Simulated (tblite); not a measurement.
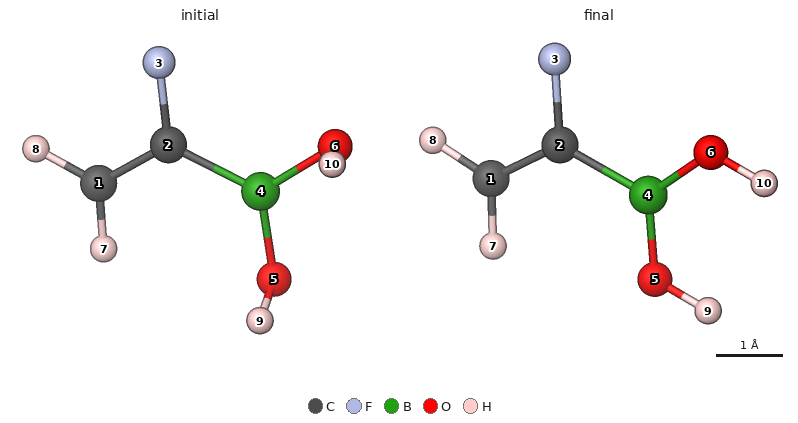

The structure of C2H4BFO2 before (left) and after (right) a relaxation, at one scale.

Style: ball-and-stick. Shown at a tilt.

Computed with GFN2-xTB geometry optimisation, gas phase in tblite 0.8.0. 

**Describe what moved and what it gained.**

H9 moves most after the best rigid fit: 0.77 Å. By element the largest moves are H 0.77 Å, O 0.49 Å, B 0.31 Å, F 0.15 Å, C 0.14 Å. Near-neighbour distances that change, for instance: B4–O6 1.462 → 1.347 Å, B4–O5 1.468 → 1.355 Å, O5–H9 0.995 → 0.958 Å, O6–H10 0.984 → 0.957 Å. Among the angles between lasting bonds that change: B4–O6–H10 104.6° → 118.2°, B4–O5–H9 104.1° → 117.2°, O5–B4–O6 119.1° → 124.8°. Among other motions, groups turn about B4–O6 by about 90°, B4–O5 by about 90°. The energy falls by 32.7 kcal/mol in 43 geometry steps. The run took 0.16 s on 1 thread of Arm Neoverse V1, on a shared host.
